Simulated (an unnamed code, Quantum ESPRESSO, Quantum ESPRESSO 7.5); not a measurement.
# blue phosphorene, 1 layer: biaxial strain by an ASE script

Wanted: deformation of the bands of blue phosphorene, 1 layer, driven from Python.

Main program and level: Quantum ESPRESSO 7.5; plane-wave DFT, PBE, GBRV ultrasoft pseudopotentials (geometry by the unnamed code with PAW datasets; geometry under PBE).

## Step 1: Starting point

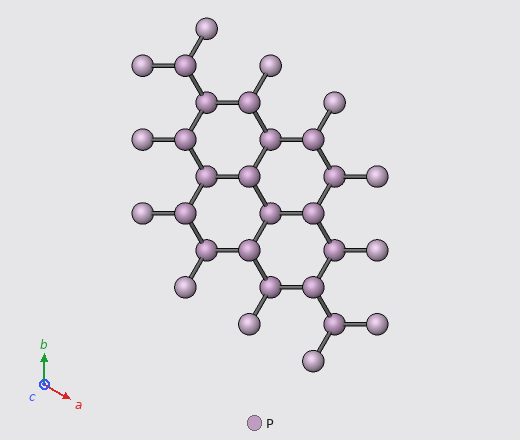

Start, viewed from above; phosphorus pink. 3×3×1 cells are drawn. Some periodic images of atoms are drawn too.

The cell holds 2 atoms: 2 P. Its edges and angles: a = 3.280 Å, b = 3.280 Å, c = 16.240 Å, α = 90.0°, β = 90.0°, γ = 120.0°. It derives from P. Vacuum lies along c.

## Step 2: Geometry from the unnamed code

A relaxation in the unnamed code fixes the structure of this slab for the runs on it.

Input file input.yaml:

```yaml
crystal:
  lattice:
    - [3.28, 0.0, 0.0]
    - [-1.64, 2.8405633244, 0.0]
    - [0.0, 0.0, 16.24]
  atoms:
    - { symbol: P, position: [0.6666666667, 0.3333333333, 0.4618226601] }
    - { symbol: P, position: [0.3333333333, 0.6666666667, 0.5381773399] }
kpoints:
  mp_grid: { grid: [12, 12, 1] }
hamiltonian:
  xc: pbe
scf:
  occupations: { method: fermi_dirac, width: 0.05 }
  convergence: { dr2_threshold: 1.0e-08 }
efield:
  axis: 3
  dipole_correction: true
  ramp_position: 0.97
  ramp_width: 0.04
relax:
  f_tol: 0.01
  cell: { fix: [c, alpha, beta] }
output:
  write_potential: true
  write_density: true
  volumetric_format: npy
```

Started as:

```bash
$ dft run input.yaml --threads 2 --pin off --max-ram 4096MiB --backend cpu --events-out ev --progress --plain --runs-dir out
```

Numbers of over 12 decimals in the logs are rounded to 6 here.

The program printed:

```text
Warning: relax.cell: scf.convergence.dr2_threshold = 1e-8 eV is looser than the 2e-10 eV advised for a relaxation that steers and ends on the stress (1e-10 eV for each atom of the cell: 2). What an SCF threshold leaves in a stress goes as its square root, and in the free energy as the threshold itself, and one threshold admits the most on a small cell: [figures from the program's tests cut] Set scf.convergence.dr2_threshold to 2e-10 eV or tighter. The threshold is an SCF's pass mark: one that does not reach it within its budget of iterations ends unconverged, or closes short of it on a stop that the run arms, and scf.convergence.dr2_threshold's page says what that costs each kind of run
Engine: dft, x86_64-unknown-linux-gnu
Pseudopotentials: kind: paw
Pseudopotential: P, paw, valence charge 5, recommended cutoff 420 eV (normal), P.paw
Functional definition: PBE
  parameter kappa = 0.804
  parameter beta = 0.066725
  exchange = pbe_x(kappa = kappa, mu = beta*pi^2/3)
  correlation = pbe_c(beta = beta)
Crystal: 2 atoms, lattice volume = 151.309 Å³
Basis set: ecut = 420 eV, 3019 PW (Γ), exchange–correlation on 48×48×240 points (8 copies of the dense FFT grid, shifted against one another)
Bands: 9, of which v1, the nominal top of the filled ones, is band 5 counted from 1 (4 counted from 0)
Symmetry: 6 space group operations
k-points: 19 of 144 (time reversal used)
Non-local potential: P, projectors of the file, l = 0: 2, l = 1: 2, l = 2: 2
PAW form: soft (Blöchl's): semilocal exchange-correlation on the pseudo side does not see the compensation charge
PAW one-centre angular grid: P, 110 points (default); XC on 64 Gauss nodes
Initial density: superposition of atomic densities (neutral atoms: chi_scale 0, normalization atom), corrected by the library's trained network
Initial wavefunctions: pseudopotential atomic-orbital guess
Functional: x = pbe(κ = 0.804, μ = 0.219515), c = pbe(β = 0.066725)
SCF iter   1: F=—  HF=-1511.324482 eV  |F-HF|=—  |Δ(HF+E_count)|=         —  Δρ=1.51e-3  dr2=3.62e-3  ethr=1.77e-3  p=-0.000 e·Å  D=-1.97e-4 V/Å  ΔV_dip=0.00 eV  dr2_dipole=1.47e-7  V_vac-E_F(+/−)=5.19/5.18 eV  ⟨swp⟩=8.6  Hψ=1820  notcnv=0
efield: sawtooth ramp at fractional position 0.9700 (set: `efield.ramp_position`, or a place that a band, a saddle search or an elastic batch's reference lends), width 0.0400; the density the first Hamiltonian is built on has a dipole p = -0.000 e·Å; the dipole correction subtracts the counter field D = -1.97e-4 V/Å, which shifts the + side's vacuum level by +0.00 eV against the − side's; the planar-averaged density in the ramp window peaks in size at 9.3e-6 e/Å³
preconditioner: auto → none  [insulator: Δε(μ)=1.877 eV  Ē_g=10.020 eV  σ=0.050 eV  W_gap=1.00  n_scr=8 (ndim 8)  ℏωp=9.5 eV  f_vac=0.654  D(μ)=0.00/eV (n_scr^D=0)  ε∞_Penn≈1.9]
SCF iter   2: F=—  HF=-1511.323573 eV  |F-HF|=—  |Δ(HF+E_count)|=   9.10e-4  Δρ=6.77e-4  dr2=6.45e-4  ethr=3.62e-5  p=0.000 e·Å  D=9.99e-5 V/Å  ΔV_dip=-0.00 eV  dr2_dipole=4.25e-7  V_vac-E_F(+/−)=5.18/5.18 eV  ⟨swp⟩=2.7  Hψ=459  notcnv=0
SCF iter   3: F=—  HF=-1511.323526 eV  |F-HF|=—  |Δ(HF+E_count)|=   4.61e-5  Δρ=1.62e-4  dr2=1.39e-4  ethr=6.45e-6  p=-0.001 e·Å  D=-1.07e-3 V/Å  ΔV_dip=0.02 eV  dr2_dipole=2.40e-5  V_vac-E_F(+/−)=5.20/5.18 eV  ⟨swp⟩=2.5  Hψ=328  notcnv=0
SCF iter   4: F=—  HF=-1511.323555 eV  |F-HF|=—  |Δ(HF+E_count)|=   2.86e-5  Δρ=1.79e-4  dr2=3.47e-4  ethr=1.39e-6  p=0.002 e·Å  D=1.91e-3 V/Å  ΔV_dip=-0.03 eV  dr2_dipole=7.99e-5  V_vac-E_F(+/−)=5.18/5.21 eV  ⟨swp⟩=2.8  Hψ=254  notcnv=0  recentre
SCF iter   5: F=—  HF=-1511.323499 eV  |F-HF|=—  |Δ(HF+E_count)|=   5.56e-5  Δρ=5.96e-5  dr2=1.02e-5  ethr=1.39e-6  p=-0.000 e·Å  D=-3.06e-4 V/Å  ΔV_dip=0.00 eV  dr2_dipole=1.93e-6  V_vac-E_F(+/−)=5.20/5.19 eV  ⟨swp⟩=1.7  Hψ=196  notcnv=0
SCF iter   6: F=—  HF=-1511.323501 eV  |F-HF|=—  |Δ(HF+E_count)|=   1.37e-6  Δρ=1.83e-5  dr2=4.00e-7  ethr=1.02e-7  p=-0.000 e·Å  D=-3.60e-5 V/Å  ΔV_dip=0.00 eV  dr2_dipole=1.65e-8  V_vac-E_F(+/−)=5.19/5.19 eV  ⟨swp⟩=2.4  Hψ=245  notcnv=0
SCF iter   7: F=—  HF=-1511.323489 eV  |F-HF|=—  |Δ(HF+E_count)|=   1.18e-5  Δρ=2.64e-6  dr2=5.15e-9  ethr=1.00e-10  p=-0.000 e·Å  D=-1.20e-6 V/Å  ΔV_dip=0.00 eV  dr2_dipole=6.80e-11  V_vac-E_F(+/−)=5.19/5.19 eV  ⟨swp⟩=11.1  Hψ=1486  notcnv=0
SCF iter   8: F=-1511.323489 eV  HF=-1511.323489 eV  |F-HF|=3.70e-10  |Δ(HF+E_count)|=   1.16e-8  Δρ=5.54e-7  dr2=7.80e-10  ethr=5.15e-11  p=-0.000 e·Å  D=-1.80e-6 V/Å  ΔV_dip=0.00 eV  dr2_dipole=1.23e-12  V_vac-E_F(+/−)=5.19/5.19 eV  ⟨swp⟩=7.1  Hψ=1050  notcnv=0
SCF 1 converged in 8 iterations: F = -1511.323489 eV  dr2 = 7.80e-10
  greatest PAW one-centre occupation: 0.818 electrons in one spin orbital (limit 2), on the P atom at site 1 (counted from 0), in its partial waves of l = 0
relax step   1: F+E_penalty+E_count = -1511.32348909 eV  Δ(F+E_penalty+E_count) = +0.000e0 eV  max|allowed force component| = 2.642e-2 eV/Å  Δτ_max = 0.0000 Å  P = +0.027 GPa  Ω = 151.309 Å³  fix = [c, alpha, beta]  reactions: c +0.035 GPa  (8 SCF iters, accepted)
Crystal: 2 atoms, lattice volume = 151.266 Å³
Initial density: handed on by an earlier stage of this run
Initial wavefunctions: those handed on with the density
iter 1 solved again at ethr=8.97e-8 eV; its pass at ethr=3.10e-3 eV (dr2=8.97e-6 eV) is discarded
SCF iter   1: F=—  HF=-1511.323512 eV  |F-HF|=—  |Δ(HF+E_count)|=         —  Δρ=5.71e-5  dr2=8.40e-6  ethr=8.97e-8  p=-0.000 e·Å  D=-1.79e-6 V/Å  ΔV_dip=0.00 eV  dr2_dipole=1.40e-12  V_vac-E_F(+/−)=5.19/5.19 eV  ⟨swp⟩=3.3  Hψ=1628  notcnv=0
efield: sawtooth ramp at fractional position 0.9700 (set: `efield.ramp_position`, or a place that a band, a saddle search or an elastic batch's reference lends), width 0.0400; the density the first Hamiltonian is built on has a dipole p = -0.000 e·Å; the dipole correction subtracts the counter field D = -1.79e-6 V/Å, which shifts the + side's vacuum level by +0.00 eV against the − side's; the planar-averaged density in the ramp window peaks in size at 1.3e-7 e/Å³
preconditioner: auto → none  [insulator: Δε(μ)=1.929 eV  Ē_g=10.016 eV  σ=0.050 eV  W_gap=1.00  n_scr=8 (ndim 8)  ℏωp=9.5 eV  f_vac=0.649  D(μ)=0.00/eV (n_scr^D=0)  ε∞_Penn≈1.9]
SCF iter   2: F=—  HF=-1511.323507 eV  |F-HF|=—  |Δ(HF+E_count)|=   4.46e-6  Δρ=2.07e-5  dr2=4.40e-7  ethr=8.40e-8  p=-0.000 e·Å  D=-8.80e-7 V/Å  ΔV_dip=0.00 eV  dr2_dipole=1.86e-11  V_vac-E_F(+/−)=5.19/5.19 eV  ⟨swp⟩=2.0  Hψ=236  notcnv=0
SCF iter   3: F=—  HF=-1511.323507 eV  |F-HF|=—  |Δ(HF+E_count)|=   8.86e-8  Δρ=7.35e-6  dr2=4.27e-8  ethr=4.40e-9  p=0.000 e·Å  D=3.11e-6 V/Å  ΔV_dip=-0.00 eV  dr2_dipole=2.01e-10  V_vac-E_F(+/−)=5.19/5.19 eV  ⟨swp⟩=2.5  Hψ=266  notcnv=0
SCF iter   4: F=—  HF=-1511.323507 eV  |F-HF|=—  |Δ(HF+E_count)|=   5.04e-9  Δρ=1.92e-6  dr2=2.22e-8  ethr=1.00e-10  p=-0.000 e·Å  D=-1.48e-5 V/Å  ΔV_dip=0.00 eV  dr2_dipole=4.89e-9  V_vac-E_F(+/−)=5.19/5.19 eV  ⟨swp⟩=10.1  Hψ=1050  notcnv=0
SCF iter   5: F=—  HF=-1511.323507 eV  |F-HF|=—  |Δ(HF+E_count)|=  7.25e-10  Δρ=1.74e-6  dr2=2.52e-8  ethr=2.22e-10  p=0.000 e·Å  D=1.64e-5 V/Å  ΔV_dip=-0.00 eV  dr2_dipole=5.73e-9  V_vac-E_F(+/−)=5.19/5.19 eV  ⟨swp⟩=1.9  Hψ=203  notcnv=0
SCF iter   6: F=-1511.323507 eV  HF=-1511.323507 eV  |F-HF|=2.57e-9  |Δ(HF+E_count)|=   3.47e-9  Δρ=5.45e-7  dr2=2.29e-9  ethr=1.00e-10  p=0.000 e·Å  D=5.01e-6 V/Å  ΔV_dip=-0.00 eV  dr2_dipole=5.15e-10  V_vac-E_F(+/−)=5.19/5.19 eV  ⟨swp⟩=7.7  Hψ=1006  notcnv=0
SCF 2 converged in 6 iterations: F = -1511.323507 eV  dr2 = 2.29e-9
  greatest PAW one-centre occupation: 0.818 electrons in one spin orbital (limit 2), on the P atom at site 0 (counted from 0), in its partial waves of l = 0
relax step   2: F+E_penalty+E_count = -1511.32350723 eV  Δ(F+E_penalty+E_count) = -1.815e-5 eV  max|allowed force component| = 3.303e-3 eV/Å  Δτ_max = 0.0010 Å  P = +0.011 GPa  Ω = 151.266 Å³  energy of the carried Pulay correction = +1.416e-6 eV  fix = [c, alpha, beta]  reactions: c -0.004 GPa  (6 SCF iters, accepted)
Initial wavefunctions: pseudopotential atomic-orbital guess (no wavefunctions were taken with the density)
iter 1 solved again at ethr=1.69e-6 eV; its pass at ethr=3.10e-3 eV (dr2=1.69e-4 eV) is discarded
SCF iter   1: F=—  HF=-1511.323518 eV  |F-HF|=—  |Δ(HF+E_count)|=         —  Δρ=8.90e-7  dr2=2.70e-9  ethr=1.69e-6  p=0.000 e·Å  D=5.01e-6 V/Å  ΔV_dip=-0.00 eV  dr2_dipole=5.25e-10  V_vac-E_F(+/−)=5.19/5.19 eV  ⟨swp⟩=3.3  Hψ=2348  notcnv=0
efield: sawtooth ramp at fractional position 0.9700 (set: `efield.ramp_position`, or a place that a band, a saddle search or an elastic batch's reference lends), width 0.0400; the density the first Hamiltonian is built on has a dipole p = 0.000 e·Å; the dipole correction subtracts the counter field D = 5.01e-6 V/Å, which shifts the + side's vacuum level by -0.00 eV against the − side's; the planar-averaged density in the ramp window peaks in size at 1.3e-7 e/Å³
eigensolver tolerance schedule: the retry pair's looser diagonalisation over-reported the residual by 62660.84 of it (diagonalisation noise at an unbounded share of the residual, at the tolerance the schedule requests for it); recorded, not acted on — ethr = c·dr2/N_el stays at c = 1.0e-1
preconditioner: auto → none  [insulator: Δε(μ)=1.931 eV  Ē_g=10.015 eV  σ=0.050 eV  W_gap=1.00  n_scr=8 (ndim 8)  ℏωp=9.5 eV  f_vac=0.649  D(μ)=0.00/eV (n_scr^D=0)  ε∞_Penn≈1.9]
SCF iter   2: F=—  HF=-1511.323506 eV  |F-HF|=—  |Δ(HF+E_count)|=   1.22e-5  Δρ=1.16e-6  dr2=1.54e-8  ethr=2.70e-11  p=-0.000 e·Å  D=-1.27e-5 V/Å  ΔV_dip=0.00 eV  dr2_dipole=3.59e-9  V_vac-E_F(+/−)=5.19/5.19 eV  ⟨swp⟩=15.6  Hψ=1774  notcnv=0
SCF iter   3: F=-1511.323506 eV  HF=-1511.323506 eV  |F-HF|=8.62e-11  |Δ(HF+E_count)|=   2.49e-9  Δρ=3.08e-7  dr2=1.42e-10  ethr=2.70e-11  p=0.000 e·Å  D=1.02e-6 V/Å  ΔV_dip=-0.00 eV  dr2_dipole=1.72e-11  V_vac-E_F(+/−)=5.19/5.19 eV  ⟨swp⟩=7.2  Hψ=1020  notcnv=0
SCF 3 converged in 3 iterations: F = -1511.323506 eV  dr2 = 1.42e-10
relax step   3: F+E_penalty+E_count = -1511.32350583 eV  Δ(F+E_penalty+E_count) = +1.404e-6 eV  max|allowed force component| = 3.304e-3 eV/Å  Δτ_max = 0.0000 Å  P = +0.011 GPa  Ω = 151.266 Å³  fix = [c, alpha, beta]  reactions: c -0.005 GPa  stress off target by 1.93e-2 GPa on what of the cell is left free  SCF on the basis re-selected at this cell (its energy is not comparable with the rows above)  (3 SCF iters)
basis re-selected at this cell: Δ(F+E_penalty+E_count) = +1.404e-6 eV, ΔP = -0.000 GPa vs the last step (what re-selecting the basis moved, of the pressure what is left beyond the Pulay correction that the steps carried, after the strain that the cell walked since its last selection, with what the two solves' SCF thresholds leave and, on support functions, any second-order correction that the steps lacked; it is no m [...]
WARN: The output density's exchange-correlation potential varies sharply where the density is thin. Do not read a vacuum level from v_tot or v_xc, or from such a field of the output density. On a cell that repeats whose density bears no net charge and no dipole along the vacuum's axis use v_es (v_loc + v_h of the components); under efield.dipole_correction with no amplitude use v_es + v_field, which holds any externa [...]
SCF converged after 3 iterations
Free energy (F): -1511.323506 eV
Harris-Foulkes:  -1511.323506 eV  (|F-HF|=8.62e-11)
Internal energy: -1511.323506 eV  (E = F + TS)
E sigma→0 (E₀):  -1511.323506 eV
Fermi energy:    -2.057943 eV
Dipole field:    D = -0.000005 V/Å  (p = -0.000005 e·Å, saw-weighted, corrected)
Work function:   Φ+ = 5.1916 eV   Φ− = 5.1916 eV
Levels:          The Fermi level and band energies are counted from a zero that moves with the ramp; work functions are not
--- Per-component energies (eV) ---
  E_band       = -82.311945
  E_kinetic    = 138.594141
  E_local      = -1870.715641  (includes V_loc(G=0)·N_el)
  E_nonlocal   = 67.939887
  E_hartree    = 858.426975
  E_xc         = -121.806781
  E_vxc        = -119.917482  (∫ρ·V_xc dr)
  E_paw        = -1138.662628  (= ΣΔE_a)
  E_vpaw       = -15.066906  (= ΣTr[D̂ρ^β])
  E_aug_tail   = 0.000007  (compensation charges beyond the density's cutoff)
  E_efield     = 0.000000  (sawtooth field / dipole correction)
  E_vefield    = 0.000009  (∫n·V_field dr)
  E_ewald      = 554.900535
  E_smearing   = -0.000000  (= −TS)
  E_closure    = 0.000000  (closes the sum)
  Σ components = -1511.323506   (vs F -1511.323506, Δ=0.00e0)
--- Forces (eV/Å), atoms counted from 1 ---
  atom   1  P      0.00000000    -0.00000000     0.00330423
  atom   2  P      0.00000000     0.00000000    -0.00330338
  max |Σ_I F_I| component: 8.44e-7 eV/Å
--- Stress (GPa, compression-positive) ---
        0.019343      -0.000000       0.000000
       -0.000000       0.019343      -0.000000
        0.000000      -0.000000      -0.004511
  P = ⅓ Tr σ = 0.0114 GPa (0.114 kbar)
--- Band table (eV; the first three rows and the last of 19) ---
  k-point 0: bands = ["-17.1500", "-9.4302", "-3.4395", "-3.1599", "-3.1599", "0.7281", "0.8654", "0.8654", "2.3489"]
  k-point 1: bands = ["-17.0382", "-9.3559", "-4.0441", "-3.4077", "-3.3741", "0.5460", "1.1815", "1.5897", "2.4922"]
  k-point 2: bands = ["-16.7053", "-9.1795", "-5.6294", "-3.9430", "-3.2081", "-0.1227", "1.8184", "2.5731", "2.8863"]
  k-point 18: bands = ["-12.6733", "-12.6733", "-8.3760", "-4.7576", "-4.7576", "-0.8576", "2.4961", "2.4961", "5.2472"]
--- Relaxed structure (2 steps of the walk, 2 accepted, 1 SCFs on fresh bases) ---
  F+E_penalty+E_count = -1511.32350583 eV   max|allowed force component| = 3.304e-3 eV/Å   (the final SCF, on the basis selected at the relaxed cell)
  cell:  # Å, volume = 151.2662 Å³
    - [3.279538, 0.0, 0]
    - [-1.639769, 2.840163, 0]
    - [0, 0, 16.24]
  atoms:
    - { symbol: P, position: [0.666667, 0.333333, 0.461763] }
    - { symbol: P, position: [0.333333, 0.666667, 0.538237] }
```

Elapsed: 3.5 s, on 2 threads of Intel Xeon Platinum 8488C (Sapphire Rapids), shared host; peak memory 0.44 GiB; 6.6 s of CPU time.

Little changed from the start: no atom moved by 0.005 Å and no cell edge by 0.1 %.

This step gave:

| Item | Value |
| --- | --- |
| free energy | -1511.3235 eV |
| Fermi energy | -2.058 eV |
| gap by band count | 1.931 eV |
| symmetry operations | 6 |
| dipole along the normal | -4.50e-6 e·Å |
| vacuum level at the upper face over a Fermi level inside the gap | 5.192 eV |
| vacuum level at the lower face over a Fermi level inside the gap | 5.192 eV |

(Continued in part 2 of 2.)

[Logs are printed without paths, hosts, clocks, repeated set-up lines and the standing remarks that a program may print on its own settings, such as how far it seeks lower states.]

[Hosts, paths, dates, database ids (printed as entryN), source tags and the programs' standing remarks are cut or masked in the printed files.]

[Maps of the electrostatic potential energy from the unnamed code leave out the sawtooth potential of an applied field or a dipole correction, so their vacuum need not be flat; planar profiles and work functions include it.]
